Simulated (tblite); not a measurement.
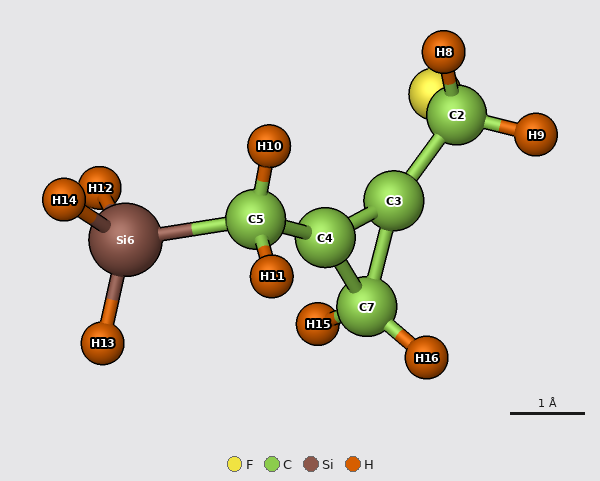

Fig. 1: The structure as given in the input (ball-and-stick view, seen at a tilt; atoms are numbered from 1 in the order of the input). Bond lengths as drawn: C–C 1.31 to 1.51 Å, C–F 1.39 Å, C–H 1.09 to 1.12 Å, C–Si 1.86 Å and H–Si 1.45 to 1.48 Å.

C5H9FSi: geometry relaxation (part 1 of 2)

C5H9FSi, computed with GFN2-xTB geometry optimisation, gas phase (tblite 0.8.0).

It belongs to a series of runs on one base structure; here: H on C replaced by CH2SiH3.

The program's output
```
step      E/eV     max force
  0    -589.16728    1.864
  1    -589.33044    0.866
  2    -589.40238    1.248
  3    -589.43166    0.877
  4    -589.45232    0.383
  5    -589.46641    0.247
  6    -589.47148    0.216
  7    -589.47761    0.159
  8    -589.47995    0.128
  9    -589.48217    0.109
 10    -589.48381    0.109
 11    -589.48498    0.082
 12    -589.48568    0.068
 13    -589.48637    0.073
 14    -589.48728    0.095
 15    -589.48835    0.097
 16    -589.48931    0.075
 17    -589.49006    0.063
 18    -589.49071    0.063
 19    -589.49128    0.065
 20    -589.49172    0.055
 21    -589.49209    0.059
 22    -589.49252    0.064
 23    -589.49312    0.081
 24    -589.49390    0.079
 25    -589.49472    0.097
 26    -589.49549    0.100
 27    -589.49625    0.083
 28    -589.49703    0.086
 29    -589.49767    0.067
 30    -589.49816    0.049
 31    -589.49859    0.060
 32    -589.49912    0.062
 33    -589.49970    0.072
 34    -589.50014    0.053
 35    -589.50039    0.036
 36    -589.50058    0.033
 37    -589.50085    0.048
 38    -589.50121    0.051
 39    -589.50158    0.047
 40    -589.50185    0.039
 41    -589.50204    0.041
 42    -589.50221    0.042
 43    -589.50241    0.034
 44    -589.50264    0.047
 45    -589.50290    0.061
 46    -589.50323    0.057
 47    -589.50368    0.057
 48    -589.50428    0.059
 49    -589.50499    0.064
 50    -589.50572    0.078
 51    -589.50643    0.068
 52    -589.50699    0.046
 53    -589.50734    0.046
 54    -589.50760    0.036
 55    -589.50784    0.035
 56    -589.50805    0.036
 57    -589.50828    0.049
 58    -589.50852    0.045
 59    -589.50875    0.043
 60    -589.50897    0.033
 61    -589.50911    0.038
 62    -589.50925    0.032
 63    -589.50940    0.037
 64    -589.50964    0.052
 65    -589.50998    0.059
 66    -589.51039    0.058
 67    -589.51077    0.043
 68    -589.51109    0.043
 69    -589.51146    0.053
 70    -589.51198    0.069
 71    -589.51258    0.079
 72    -589.51304    0.055
 73    -589.51336    0.050
 74    -589.51365    0.039
 75    -589.51405    0.045
 76    -589.51432    0.041
 77    -589.51466    0.034
 78    -589.51482    0.033
 79    -589.51495    0.027
 80    -589.51513    0.028
 81    -589.51533    0.033
 82    -589.51546    0.028
 83    -589.51555    0.032
 84    -589.51564    0.023
 85    -589.51574    0.022
 86    -589.51591    0.030
 87    -589.51603    0.034
 88    -589.51618    0.029
 89    -589.51628    0.021
 90    -589.51634    0.014
 91    -589.51637    0.010
 92    -589.51639    0.009
```

Trajectory as extended XYZ (Å, eV, eV/Å), 14 of the 93 frames kept, from step=0 to step=92
```
16
Properties=species:S:1:pos:R:3:forces:R:3 step=0 energy=-589.16728
F    -2.7738   -1.4243   -0.9718   -0.2100  -0.2130   0.6980
C    -2.4994   -0.9306    0.2930    0.6210   1.1510   0.1970
C    -1.3532    0.0383    0.1630    0.2740  -0.8850   0.4380
C    -0.1234    0.3860    0.4725    0.0300  -1.2340   1.2350
C     1.1116    0.0449    1.2437   -1.3700   1.1350   0.5570
Si    2.5933   -0.1669    0.1344    1.0670  -0.7740  -0.5710
C    -0.8348    1.3135   -0.4411   -0.6390   0.5550   0.1440
H    -2.2443   -1.7229    1.0281   -0.0370  -0.0050  -0.7600
H    -3.3969   -0.4015    0.6978    0.2900  -0.2660  -0.5670
H     0.9256   -0.8199    1.9106    0.0290   0.4580  -0.4300
H     1.3396    0.9357    1.8830   -0.1880  -0.6390  -0.2000
H     2.3275   -1.0754   -0.9939   -0.0680   0.1200   0.1490
H     3.0808    1.1004   -0.3805   -0.0400   0.2320  -0.0560
H     3.6573   -0.7733    0.9643   -0.1410   0.1080  -0.0990
H    -0.4862    1.2897   -1.4739   -0.4860   0.5430   0.1030
H    -1.3312    2.2154   -0.0055    0.8670  -0.2850  -0.8380
16
Properties=species:S:1:pos:R:3:forces:R:3 step=7 energy=-589.47761
F    -2.8095   -1.4605   -0.9270   -0.0430  -0.0250  -0.0060
C    -2.4864   -0.9091    0.2980    0.0740   0.0220  -0.0240
C    -1.3403    0.0026    0.1854   -0.0690  -0.0150   0.0010
C    -0.1353    0.3579    0.5319    0.0800  -0.0540  -0.0520
C     1.1019    0.0854    1.2524   -0.1290   0.0560   0.0570
Si    2.6235   -0.1875    0.1171    0.0440  -0.0380  -0.0030
C    -0.8430    1.2892   -0.4133   -0.0130   0.0630  -0.0220
H    -2.2380   -1.7439    0.9655   -0.0870  -0.0150  -0.0130
H    -3.3884   -0.3852    0.6480    0.0630  -0.0400  -0.0340
H     0.9343   -0.7890    1.8852    0.0930  -0.0020   0.0220
H     1.3271    0.9317    1.9051    0.0240   0.0120   0.0280
H     2.3090   -1.0831   -0.9959   -0.0410   0.0170   0.0610
H     3.0703    1.1117   -0.3837   -0.0170   0.0130  -0.0270
H     3.6632   -0.7750    0.9705   -0.0300   0.0210  -0.0440
H    -0.5493    1.3322   -1.4555   -0.0060  -0.1000  -0.0650
H    -1.2468    2.2314   -0.0602    0.0590   0.0840   0.1210
16
Properties=species:S:1:pos:R:3:forces:R:3 step=14 energy=-589.48728
F    -2.8180   -1.4683   -0.9318    0.0180   0.0140  -0.0570
C    -2.4834   -0.9123    0.2882   -0.0210   0.0050   0.0070
C    -1.3403    0.0027    0.1828   -0.0350  -0.0670   0.0570
C    -0.1300    0.3477    0.5230    0.0600  -0.0430   0.0230
C     1.1025    0.0934    1.2582   -0.0560   0.0150   0.0400
Si    2.6191   -0.1802    0.1210    0.0710  -0.0370  -0.0360
C    -0.8393    1.2906   -0.4106    0.0320   0.0030   0.0030
H    -2.2572   -1.7510    0.9566    0.0270  -0.0150   0.0160
H    -3.3807   -0.3866    0.6370   -0.0430   0.0360  -0.0030
H     0.9584   -0.7828    1.8934   -0.0040  -0.0120   0.0210
H     1.3232    0.9402    1.9125   -0.0220   0.0270  -0.0220
H     2.2863   -1.0840   -0.9778   -0.0360  -0.0010   0.0210
H     3.0614    1.1136   -0.3947   -0.0060   0.0240  -0.0270
H     3.6639   -0.7722    0.9624   -0.0070   0.0250  -0.0220
H    -0.5665    1.3163   -1.4591    0.0290   0.0240  -0.0350
H    -1.2069    2.2419   -0.0374   -0.0070   0.0020   0.0150
16
Properties=species:S:1:pos:R:3:forces:R:3 step=21 energy=-589.49209
F    -2.8069   -1.4538   -0.9484   -0.0020  -0.0130  -0.0260
C    -2.4903   -0.9116    0.2837   -0.0030   0.0040  -0.0150
C    -1.3409   -0.0044    0.1948    0.0160  -0.0250  -0.0090
C    -0.1217    0.3214    0.5213    0.0010   0.0400   0.0440
C     1.1075    0.0930    1.2682   -0.0070   0.0070  -0.0100
Si    2.6202   -0.1731    0.1177   -0.0100  -0.0180   0.0030
C    -0.8264    1.2775   -0.4033    0.0150   0.0130   0.0200
H    -2.2706   -1.7555    0.9488   -0.0220  -0.0070  -0.0050
H    -3.3907   -0.3822    0.6206   -0.0130   0.0060   0.0050
H     0.9745   -0.7769    1.9157    0.0160   0.0330   0.0090
H     1.3061    0.9602    1.9036    0.0070  -0.0260  -0.0080
H     2.2473   -1.0901   -0.9576    0.0100   0.0070   0.0040
H     3.0489    1.1200   -0.4185   -0.0220  -0.0320  -0.0030
H     3.6754   -0.7586    0.9490    0.0090   0.0270  -0.0250
H    -0.5620    1.3132   -1.4552    0.0150  -0.0220   0.0250
H    -1.1781    2.2299   -0.0166   -0.0100   0.0050  -0.0080
16
Properties=species:S:1:pos:R:3:forces:R:3 step=28 energy=-589.49703
F    -2.7957   -1.4390   -0.9804   -0.0010   0.0070   0.0060
C    -2.5012   -0.9127    0.2649    0.0170   0.0060  -0.0030
C    -1.3376   -0.0194    0.2085    0.0180   0.0640  -0.0120
C    -0.1247    0.3100    0.5559   -0.0150   0.0100  -0.0120
C     1.1145    0.0982    1.2878    0.0340  -0.0060   0.0160
Si    2.6090   -0.1806    0.1112   -0.0670   0.0520   0.0140
C    -0.8120    1.2668   -0.3787   -0.0210  -0.0290  -0.0090
H    -2.3123   -1.7664    0.9267   -0.0030  -0.0070  -0.0040
H    -3.4020   -0.3734    0.5883    0.0100  -0.0020  -0.0220
H     1.0034   -0.7547    1.9598   -0.0050  -0.0070   0.0110
H     1.3135    0.9824    1.8973    0.0530  -0.0060   0.0160
H     2.2111   -1.1065   -0.9448    0.0160  -0.0430   0.0010
H     3.0095    1.1045   -0.4580   -0.0190   0.0300  -0.0280
H     3.7097   -0.7160    0.9132   -0.0100  -0.0270   0.0110
H    -0.5227    1.2927   -1.4250   -0.0200   0.0240   0.0370
H    -1.1701    2.2232   -0.0031    0.0120  -0.0650  -0.0220
16
Properties=species:S:1:pos:R:3:forces:R:3 step=35 energy=-589.50039
F    -2.7842   -1.4263   -1.0021    0.0340   0.0070   0.0000
C    -2.5027   -0.9119    0.2515    0.0080   0.0010  -0.0020
C    -1.3311   -0.0265    0.2204    0.0070   0.0060  -0.0180
C    -0.1237    0.3086    0.5833   -0.0060  -0.0090   0.0010
C     1.1209    0.1023    1.3087    0.0200   0.0010  -0.0020
Si    2.5904   -0.1749    0.1027    0.0060  -0.0100  -0.0100
C    -0.8026    1.2565   -0.3659   -0.0160   0.0070   0.0070
H    -2.3372   -1.7735    0.9096    0.0080   0.0080   0.0010
H    -3.4050   -0.3654    0.5581    0.0190   0.0040   0.0100
H     1.0198   -0.7418    1.9933   -0.0040  -0.0140  -0.0190
H     1.3445    0.9898    1.9046   -0.0210   0.0130   0.0130
H     2.1997   -1.1340   -0.9263   -0.0130  -0.0200  -0.0070
H     2.9656    1.1057   -0.4976   -0.0350  -0.0040  -0.0060
H     3.7108   -0.6950    0.8876    0.0020   0.0000   0.0230
H    -0.5018    1.2867   -1.4079   -0.0050  -0.0120   0.0090
H    -1.1710    2.2086    0.0036   -0.0060   0.0220   0.0000
16
Properties=species:S:1:pos:R:3:forces:R:3 step=42 energy=-589.50221
F    -2.7592   -1.4174   -1.0159    0.0070  -0.0020   0.0100
C    -2.4947   -0.9103    0.2444   -0.0040  -0.0060   0.0020
C    -1.3231   -0.0271    0.2274   -0.0120  -0.0020   0.0060
C    -0.1195    0.3128    0.5959   -0.0080  -0.0100   0.0120
C     1.1262    0.1052    1.3172    0.0010  -0.0070   0.0030
Si    2.5802   -0.1797    0.0956    0.0110  -0.0080   0.0000
C    -0.7994    1.2577   -0.3554    0.0010   0.0070  -0.0100
H    -2.3418   -1.7747    0.9016    0.0140   0.0040  -0.0020
H    -3.3963   -0.3587    0.5435   -0.0040  -0.0150  -0.0060
H     1.0284   -0.7415    1.9985   -0.0130  -0.0120  -0.0010
H     1.3497    0.9923    1.9140    0.0070  -0.0010   0.0030
H     2.1879   -1.1612   -0.9146   -0.0020   0.0100   0.0230
H     2.9162    1.1023   -0.5261   -0.0030  -0.0320  -0.0040
H     3.7078   -0.6811    0.8852   -0.0010   0.0250  -0.0160
H    -0.4944    1.2815   -1.3952    0.0060   0.0230  -0.0350
H    -1.1755    2.2088    0.0073    0.0020   0.0270   0.0140
16
Properties=species:S:1:pos:R:3:forces:R:3 step=50 energy=-589.50572
F    -2.6857   -1.4124   -1.0433   -0.0350  -0.0350  -0.0390
C    -2.4753   -0.9074    0.2276   -0.0020  -0.0100  -0.0410
C    -1.3169   -0.0064    0.2392   -0.0240  -0.0240   0.0700
C    -0.1181    0.3302    0.6253    0.0250   0.0020  -0.0120
C     1.1272    0.1002    1.3437   -0.0430   0.0120  -0.0150
Si    2.5472   -0.1986    0.0904    0.0130  -0.0090  -0.0180
C    -0.7870    1.2788   -0.3343    0.0180   0.0100   0.0260
H    -2.3260   -1.7759    0.8812    0.0130   0.0490   0.0160
H    -3.3987   -0.3759    0.4963    0.0250  -0.0170   0.0110
H     1.0232   -0.7528    2.0172   -0.0210   0.0250  -0.0050
H     1.3765    0.9791    1.9428   -0.0220  -0.0160  -0.0030
H     2.1431   -1.2401   -0.8497    0.0110  -0.0470   0.0120
H     2.7937    1.0501   -0.6256    0.0290   0.0380  -0.0150
H     3.7285   -0.5978    0.8571    0.0020   0.0000  -0.0120
H    -0.4753    1.3084   -1.3731    0.0200   0.0010   0.0090
H    -1.1640    2.2295    0.0288   -0.0090   0.0230   0.0140
```

Cost: the GFN2-xTB geometry optimisation behind this (16 atoms in its input) took 0.97 s on one thread of Arm Neoverse N1, with a peak memory of 0.18 GiB. The host was shared with other jobs.
